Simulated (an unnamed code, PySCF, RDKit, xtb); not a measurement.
**GeSiH3ClO2: a search for the lowest isomer**

Only the formula GeSiH3ClO2 is given. Aim: find the structure of lowest free energy at 298.15 K, then its properties.

The funnel: GFN2-xTB relaxations, single points with a density functional, relaxations at B3LYP-D3(BJ)/def2-SVP, harmonic vibrations, and a last energy at a higher level. All values are calculated.

7 further runs of the same task are left out: 7 set aside as unsound or not needed.

## (1) Drawing up candidates

A program enumerates the bonding patterns with one Lewis structure each (two rings at most, one unusual centre or charged pair), with their diastereomers. O–O, O–halogen and N–halogen bonds and N–N–N chains are not drawn. That gives 87 candidates.

c028 [OH][Ge][O][SiH2]Cl (triplet); c030 [OH]/[Ge]([Cl])=[O+]/[SiH2-]; c033 [OH][Ge@H]([Cl])[O][SiH] (triplet); c044 [OH][GeH]([OH])[Si]Cl (triplet); c060 O=[Si-][OH+][GeH2][Cl]; c069 [OH]/[GeH]=[Si](/O)Cl; c083 [O]=[Ge@-]([OH])([SiH2+])[Cl]; c120 [OH][GeH]([OH])[Si]Cl; c122 [O]=[GeH][OH+][SiH-]Cl; c131 [OH2+][Si-]1[O][Ge@@H]1[Cl]; c133 [OH][Ge][Si@H](O)Cl; c143 O[Si](O)=[GeH][Cl]; c147 O[Si][Ge@H]([OH])[Cl]; c149 O[SiH](O)[Ge][Cl] (triplet); c156 [OH][Ge@]1([Cl])[OH+][SiH-]1; c157 O[Si](O)(Cl)[GeH] (triplet); c165 [OH][Ge]([OH])([SiH])[Cl]; c174 [Cl][Ge-]1[O][SiH2][OH+]1; c178 [OH][Ge@H]1[O][Si@@H]1Cl; c197 [OH][Ge@H]([Cl])[O][SiH]; c201 O=[SiH][Ge-]([OH2+])[Cl]; c205 [O]=[Ge]([Cl])[OH+][SiH2-]; c206 O=[Si](Cl)[GeH-][OH2+]; c223 O[SiH2][O][Ge][Cl] (triplet); c256 O[Si](O)(Cl)[GeH]; c273 [O]=[Ge]([Cl])[SiH2]O; c282 O[Si@H]1[O][Ge@@H]1[Cl]; c305 [OH]/[GeH]=[O+]\[SiH-]Cl; c320 [O]=[GeH][O][SiH2]Cl; c333 O[Si@H](Cl)[O][GeH] (triplet); c334 O[Si@]1(Cl)[O][GeH2]1; c353 [OH][Ge]([OH])=[SiH]Cl; c357 [O]=[Ge-][OH+][SiH2]Cl; c360 Cl[SiH]1[O][GeH2][O]1; c368 O=[Si](Cl)[O][GeH3]; c371 O=[SiH][OH+][GeH-][Cl]; c377 O/[SiH]=[Ge](\[OH])[Cl]; c394 O/[Si](Cl)=[Ge-]\[OH2+]; c402 [OH]/[GeH]=[O+]/[SiH-]Cl; c410 O=[Si](Cl)[GeH2][OH]; and 47 more.

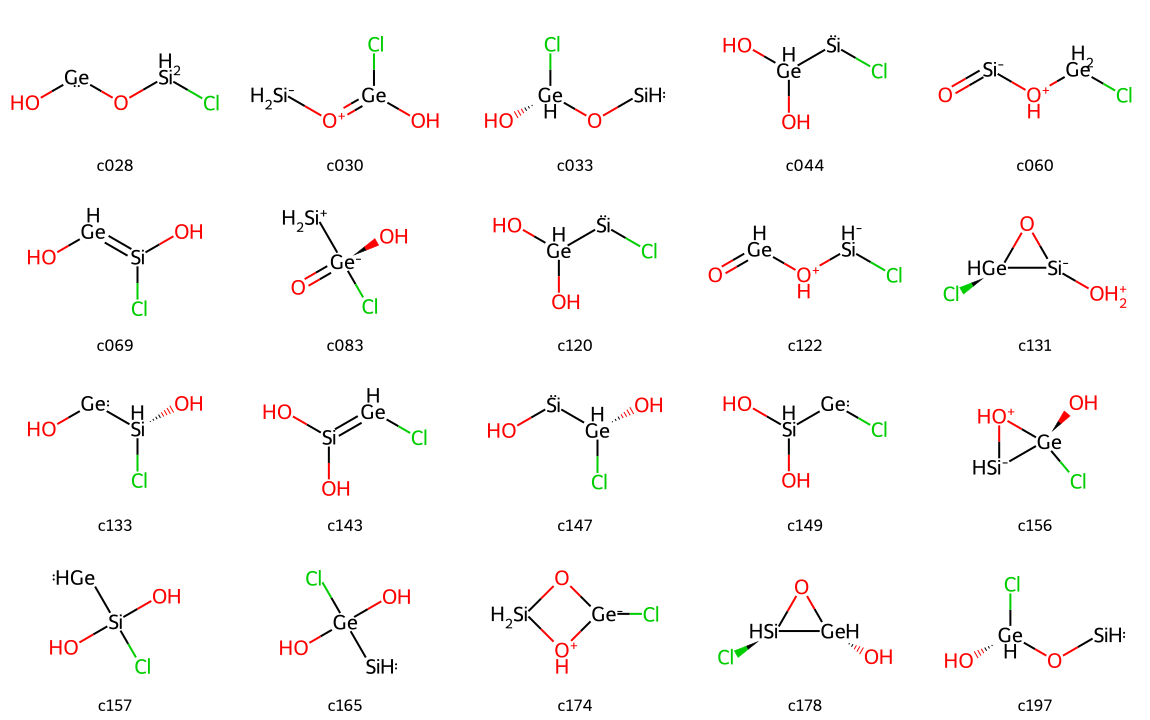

Structural formulas of the candidates (the first 20).

Candidates are built by distance geometry, with a force field where one applies, in up to four conformers (letters a to d). 8 starts with atoms placed at random are added, to find patterns that the rules miss.

## (2) Cheap relaxation of all starts

All 170 starts are relaxed the same way. One of them, c120b (enumerated, embedded by distance geometry and UFF), in full:

Input file start.xyz:

```xyz
8
c120b
Cl     1.978922     1.663297    -0.246373
Ge    -0.131471    -0.782839    -1.834992
O     -1.273085    -2.080784    -1.453711
O     -0.931781     0.492236    -2.827725
Si     0.653558     0.116280     0.133226
H     -0.760464    -2.771818    -1.043994
H      1.092834    -1.345015    -2.642078
H     -1.642903     0.816218    -2.234075
```

Run with:

```
$ xtb start.xyz --gfn 2 --opt
```

The log of the run, cut to the lines that bear on the results:

```text
* xtb version 6.7.1
[...]
          :  # basis functions                  41          :
[...]
          :  # electrons                        30          :
[...]
          :  Hamiltonian                  GFN2-xTB          :
[...]
          :  net charge                          0          :
          :  unpaired electrons                  0          :
[...]
   *** convergence criteria satisfied after 16 iterations ***
[...]
   *** GEOMETRY OPTIMIZATION CONVERGED AFTER 42 ITERATIONS ***
[...]
   *** convergence criteria satisfied after 3 iterations ***
[...]
         ::                     SUMMARY                     ::
         :::::::::::::::::::::::::::::::::::::::::::::::::::::
         :: total energy             -17.946357152465 Eh    ::
         :: gradient norm              0.000682297079 Eh/a0 ::
         :: HOMO-LUMO gap              1.762422348214 eV    ::
         ::.................................................::
         :: SCC energy               -18.000758940903 Eh    ::
         :: -> isotropic ES            0.072124167908 Eh    ::
         :: -> anisotropic ES         -0.012947426807 Eh    ::
         :: -> anisotropic XC         -0.009322895386 Eh    ::
         :: -> dispersion             -0.006062538568 Eh    ::
         :: repulsion energy           0.054401788438 Eh    ::
         :: add. restraining           0.000000000000 Eh    ::
         :: total charge               0.000000000000 e     ::
         :::::::::::::::::::::::::::::::::::::::::::::::::::::
[...]
        15        2.0000           -0.3554412              -9.6720 (HOMO)
        16                         -0.2906734              -7.9096 (LUMO)
[...]
          | TOTAL ENERGY              -17.946357152465 Eh   |
          | GRADIENT NORM               0.000682297079 Eh/α |
          | HOMO-LUMO GAP               1.762422348214 eV   |
           -------------------------------------------------
[...]
```

## (3) What the search left

170 of the 170 relaxations converged; 20 ended on a minimum already found. 150 distinct structures remain, the lowest 22 here:

```csv
label,start,SMILES after,spin,energy (kcal/mol),note
c867b,drawn,O[SiH2][O][Ge][Cl],singlet,0.0,
c205b,drawn,O[SiH2][O][Ge][Cl],singlet,0.0,bonds changed
c867a,drawn,O[SiH2][O][Ge][Cl],singlet,0.8,
c174a,drawn,O[SiH2][O][Ge][Cl],singlet,1.1,bonds changed
c485a,drawn,O[SiH2][O][Ge][Cl],singlet,1.3,bonds changed
c402a,drawn,[OH][Ge][O][SiH2]Cl,singlet,14.7,bonds changed
c834a,drawn,[OH][Ge][O][SiH2]Cl,singlet,14.7,
c402b,drawn,[OH][Ge][O][SiH2]Cl,singlet,14.9,bonds changed
c030b,drawn,[OH][Ge][O][SiH2][Cl] ‡,singlet,16.0,bonds changed
c834b,drawn,[OH][Ge][O][SiH2]Cl,singlet,16.6,
c305b,drawn,[OH][Ge][O][SiH2]Cl,singlet,16.6,bonds changed
c944,random,[H][H].[O][SiH][O][Ge][Cl] ‡,singlet,20.6,fell apart
c760a,drawn,[OH][SiH]1[O][GeH][Cl]1 ‡,singlet,26.8,bonds changed
c926a,drawn,O[Si@H](Cl)[O][GeH],singlet,28.5,
c926b,drawn,O[Si@H](Cl)[O][GeH],singlet,29.2,
c726a,drawn,O[Si@H](Cl)[O][GeH],singlet,29.6,bonds changed
c305a,drawn,O[Si@H](Cl)[O][GeH],singlet,29.6,bonds changed
c761b,drawn,O[Si@H](Cl)[O][GeH],singlet,29.7,bonds changed
c724a,drawn,[Cl][GeH].[O][SiH][OH] ‡,singlet,29.9,loosely bound
c205a,drawn,[OH][SiH2][Cl].[O][Ge] ‡,singlet,30.7,loosely bound
c489a,drawn,O=[SiH][O][GeH2][Cl],singlet,31.2,
c804b,drawn,[Cl][GeH].[O][SiH][OH] ‡,singlet,31.4,loosely bound
```

‡ marks the bonded skeleton alone, with all bonds drawn single: no Lewis structure was assigned that passes a check against the bond lengths.

GFN2-xTB has no spin polarisation, so it can't rank spin states and is rough for open shells.

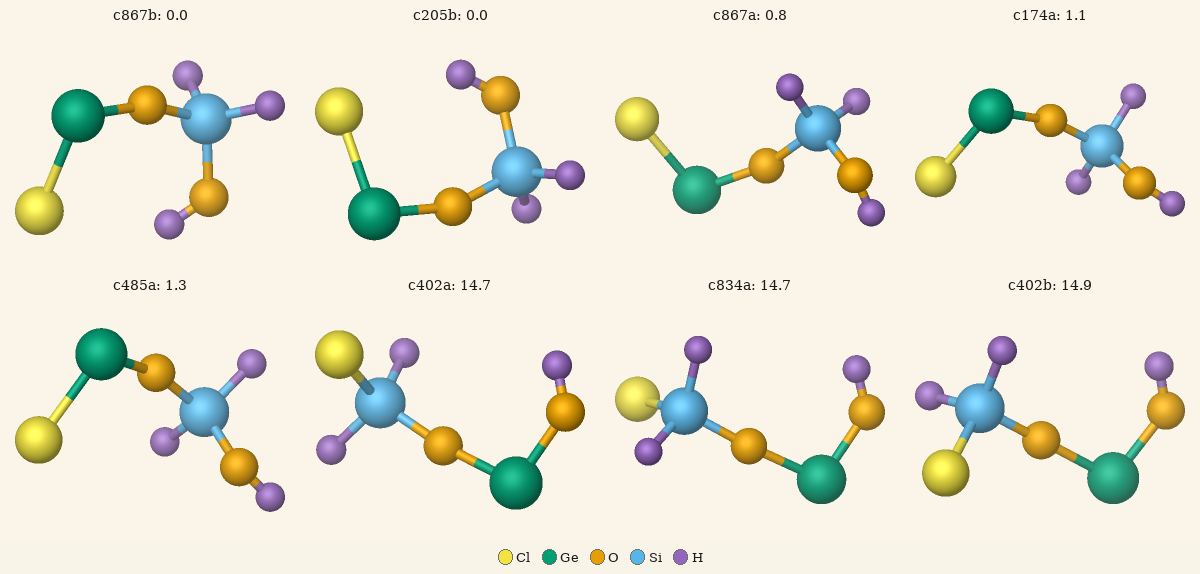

The 8 lowest minima that did not fall apart, with their GFN2-xTB energies in kcal/mol.

## (4) Single points on the low minima

A choice of the minima (the low ones first, few conformers of a pattern, up to a cap) and the lowest that fell apart get a single point at r2SCAN-D4/def2-SVP on the tight-binding geometry, and one at HF/STO-3G for comparison. The lowest singlets are also tried as triplets at the same geometry (label ending in t). Within 25 kcal/mol but not screened, among others: c867a, c174a, c485a, c402b, c834b, c305b. The first, c867b:

Input file input.yaml:

```yaml
crystal:
  periodic: [false, false, false]
  atoms:
    - {symbol: Cl, position_ang: [-1.774738, 0.834438, -0.302383]}
    - {symbol: Ge, position_ang: [0.218315, 1.380177, 0.418530]}
    - {symbol: O, position_ang: [0.078263, -2.509742, -0.540136]}
    - {symbol: O, position_ang: [1.081065, -0.078510, 0.022229]}
    - {symbol: Si, position_ang: [1.422124, -1.618319, -0.439476]}
    - {symbol: H, position_ang: [-0.756638, -2.126709, -0.803444]}
    - {symbol: H, position_ang: [2.196080, -2.211845, 0.638242]}
    - {symbol: H, position_ang: [2.080169, -1.463369, -1.733634]}
basis:
  gaussian:
    orbitals: def2-SVP
hamiltonian:
  xc: {name: r2SCAN}
  dispersion: d4
scf:
  lower_state_search: off
output:
  orbitals: {seedname: orbitals}
```

Run with:

```
$ dft run input.yaml --threads 2 --pin off --max-ram 4350MiB --events-out events.jsonl --progress --plain --runs-dir runs
```

The log of the run, cut to the lines that bear on the results:

```text
Warning: RAYON_NUM_THREADS=2 ignored (pool sized by the plan → 2); use --threads N
Functional definition: r2SCAN
  name "r2SCAN"
[...]
1202 factors; their error is unknown
[...]
mean field -81045.06721509 eV, -2978.3512858350 hartree, gradient 2.6e-6 eV, S^2 0.000000; 0 other end points of the search recorded, 0 dependent functions left out
reference -81045.06722507 eV, -2978.3512862016 hartree; 41, 41 occupied and 70, 70 virtual orbitals, 1202 factors
Total energy: -81045.12338927 eV, -2978.3533501978 hartree
Checks for a lower state left out: stability, starts, cluster_reference, orbital_swaps, neighbouring_geometries, increment
```

Wall time 1.8 s (2 threads of Intel Xeon 6975P-C (Granite Rapids), shared host).

Relative energies in kcal/mol, each column from its lowest structure that stays in one piece:

```csv
label,SMILES,spin,GFN2-xTB,HF/STO-3G,r2SCAN-D4/def2-SVP
c205b,O[SiH2][O][Ge][Cl],singlet,0.0,0.0,0.0
c867b,O[SiH2][O][Ge][Cl],singlet,0.0,0.4,0.3
c402a,[OH][Ge][O][SiH2]Cl,singlet,14.7,14.5,10.5
c834a,[OH][Ge][O][SiH2]Cl,singlet,14.7,14.8,10.6
c030b,[OH][Ge][O][SiH2][Cl] ‡,singlet,16.0,28.9,18.6
c944,[H][H].[O][SiH][O][Ge][Cl] ‡,singlet,20.6,91.8,48.9
c205bt,O[SiH2][O][Ge][Cl],triplet,–,–,71.5
c402at,[OH][Ge][O][SiH2]Cl,triplet,–,–,94.0
```

‡ marks the bonded skeleton alone, with all bonds drawn single: no Lewis structure was assigned that passes a check against the bond lengths.

## (5) A second chance for lost patterns

Some ordinary bonding patterns rearranged or fell apart under GFN2-xTB. Their starts are relaxed at r2SCAN-D4/def2-SVP instead (label ending in r). The first, c178ar:

Input file input.yaml:

```yaml
basis:
  gaussian:
    orbitals: def2-SVP
crystal:
  periodic: [false, false, false]
  atoms:
    - {symbol: Cl, position_ang: [0.437072, -3.376081, -0.158728]}
    - {symbol: Ge, position_ang: [-0.752558, 0.169861, -0.012855]}
    - {symbol: O, position_ang: [-0.603797, 1.701069, -0.713512]}
    - {symbol: O, position_ang: [-1.347207, -1.048950, -1.270196]}
    - {symbol: Si, position_ang: [0.249254, -1.547924, -1.216100]}
    - {symbol: H, position_ang: [-0.183929, 2.263858, -0.075187]}
    - {symbol: H, position_ang: [-1.631862, -0.040569, 1.215260]}
    - {symbol: H, position_ang: [0.923937, -1.316799, -2.514200]}
hamiltonian:
  xc: r2scan
  dispersion: d4
scf:
  lower_state_search: "off"
relax:
  f_tol: 0.01
output:
  orbitals: {seedname: orbitals}
```

Run with:

```
$ dft run input.yaml --threads 2 --pin off --max-ram 4350MiB --events-out events.jsonl --progress --plain --runs-dir runs
```

The log of the run, cut to the lines that bear on the results:

```text
Warning: RAYON_NUM_THREADS=2 ignored (pool sized by the plan → 2); use --threads N
[...]
Functional definition: r2SCAN
  name "r2SCAN"
[...]
1202 factors; their error is unknown
[...]
mean field -81042.75710260 eV, -2978.2663907669 hartree, gradient 2.8e-6 eV, S^2 0.000000; 0 other end points of the search recorded, 0 dependent functions left out
[...]
reference -81042.75711208 eV, -2978.2663911151 hartree; 41, 41 occupied and 70, 70 virtual orbitals, 1202 factors
[...]
Atom 4 at     0.168362    -1.621351    -1.201065 Å, force     0.000781     0.003211    -0.001935 eV/Å
Atom 5 at    -0.984744     2.367459    -0.296391 Å, force    -0.000175     0.001732     0.000275 eV/Å
Atom 6 at    -1.401408     0.145761     1.301943 Å, force    -0.004939     0.002462     0.005366 eV/Å
Atom 7 at     1.057361    -1.545924    -2.384760 Å, force    -0.000883     0.001333     0.000906 eV/Å
Dipole moment:     0.040905     0.244836     0.248593 e Å
Checks for a lower state left out: stability, starts, cluster_reference, orbital_swaps, neighbouring_geometries, increment
```

Wall time 57 s (2 threads of Intel Xeon 6975P-C (Granite Rapids), shared host).

Energies at r2SCAN-D4/def2-SVP after that relaxation, from the lowest structure of the screen (which was not relaxed at this level):

```csv
label,SMILES,spin,energy (kcal/mol)
c178ar,[OH][Ge@H]1[O][Si@@H]1Cl,singlet,41.2
c282ar,O[Si@H]1[O][Ge@@H]1[Cl],singlet,30.0
c334ar,O[Si@]1(Cl)[O][GeH2]1,singlet,24.4
c353ar,[OH][Ge]1([OH])[SiH][Cl]1 ‡,singlet,61.2
```

‡ marks the bonded skeleton alone, with all bonds drawn single: no Lewis structure was assigned that passes a check against the bond lengths.

[end of part 1 of 3]
